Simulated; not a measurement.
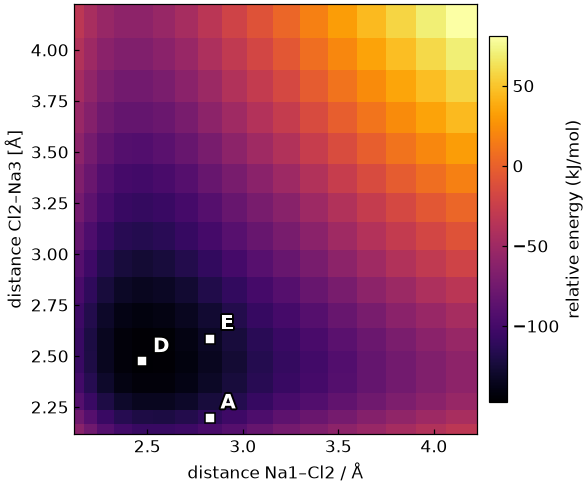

The system Na⁺ + ClNa. The first coordinate is: distance Na1–Cl2; the second: distance Cl2–Na3. Nothing is relaxed (the angle Na1–Cl2–Na3 is fixed at 90 degrees). The grid has 17 × 17 points; 153 points were computed and 136 follow by symmetry. All energies are given in kJ/mol relative to Na with charge +1 far from the relaxed ClNa (each part in its own basis). The D4 coefficients can switch as the alkali atoms part, which puts small steps into the map. Method: RKS PBE0-D4/def2-TZVPD.

Drawn: one coloured cell a grid point, lettered points.

Is D the lowest point of the computed grid?

Yes. D, at distance Na1–Cl2 = 2.474 Å, distance Cl2–Na3 = 2.474 Å, has the lowest energy of the grid.

Rank the lettered points by energy, lowest first.

D (−147 kJ/mol), E (−133 kJ/mol), A (−111 kJ/mol).

Time and hardware: the run behind this (3 atoms in its input) took 17 min of wall time on one thread of Arm Neoverse N1. The host was shared, so the time is rough. The program was a development build.
